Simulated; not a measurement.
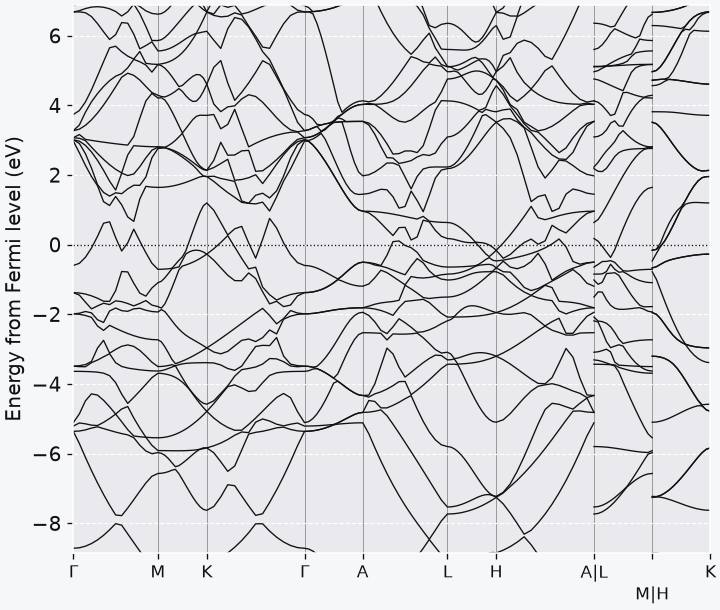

Band structure. Energies are counted from the Fermi level.

**Which Bravais lattice do the labels of the path belong to?**

A hexagonal (primitive) lattice: the path Γ–M–K–Γ–A–L–H–A|L–M|H–K runs through the special points of its Brillouin zone.

Input of the run:

```
crystal:
  lattice:
    - [4.1870347813, 0.0, 0.0]
    - [-2.0935173906, 3.6260784871, 0.0]
    - [0.0, 0.0, 5.2660210421]
  atoms:
    - { symbol: B, position: [0.5, 0.0, 0.5] }
    - { symbol: B, position: [0.0, 0.5, 0.5] }
    - { symbol: B, position: [0.5, 0.5, 0.5] }
    - { symbol: B, position: [0.3333333333, 0.6666666667, 0.0] }
    - { symbol: B, position: [0.6666666667, 0.3333333333, 0.0] }
    - { symbol: W, position: [0.0, 0.0, 0.5] }
    - { symbol: W, position: [0.0, 0.0, 0.0] }
basis:
  ecutwfc: 420
kpoints:
  mp_grid: { grid: [12, 12, 8] }
  band_path:
    path:
      - [[0.0, 0.0, 0.0], [0.5, 0.0, 0.0], [0.33333333, 0.33333333, 0.0], [0.0, 0.0, 0.0], [0.0, 0.0, 0.5], [0.5, 0.0, 0.5], [0.33333333, 0.33333333, 0.5], [0.0, 0.0, 0.5]]
      - [[0.5, 0.0, 0.5], [0.5, 0.0, 0.0]]
      - [[0.33333333, 0.33333333, 0.5], [0.33333333, 0.33333333, 0.0]]
    npoints: 14
hamiltonian:
  xc: pbe
scf:
  occupations: { method: gaussian, width: 0.1 }
  n_extra_bands: 17
output:
  forces: true
  stress: true
  eigenvalues: true
  populations: true
  dos: { projected: true, de: 0.02, nscf_kmesh: { grid: [15, 15, 10] } }
  bader: true
  write_density: true
  write_potential: true
  elf: true
  volumetric_format: npy
```

Run as:
```bash
dft run input.yaml --threads 1 --pin off --max-ram 2560MiB --backend cpu --events-out ev --progress --plain --runs-dir out
```

**Does this material conduct, going by its bands?**

A metal: 4 bands cross the Fermi level along this path.

**Which levels at H lie nearest to the Fermi level?**

At H the nearest levels lie 0.16 eV below and 3.52 eV above the Fermi level.

The structure is an invented one, so it need not be a known or stable phase. Spin-orbit coupling is left out, which matters for W.

Run time: a run of the PBE single point behind this (7 atoms in its input) needed 98 s on one thread of Intel Xeon 6975P-C (Granite Rapids), with a peak memory of 0.62 GiB. The host was shared with other jobs. The program was a development build.
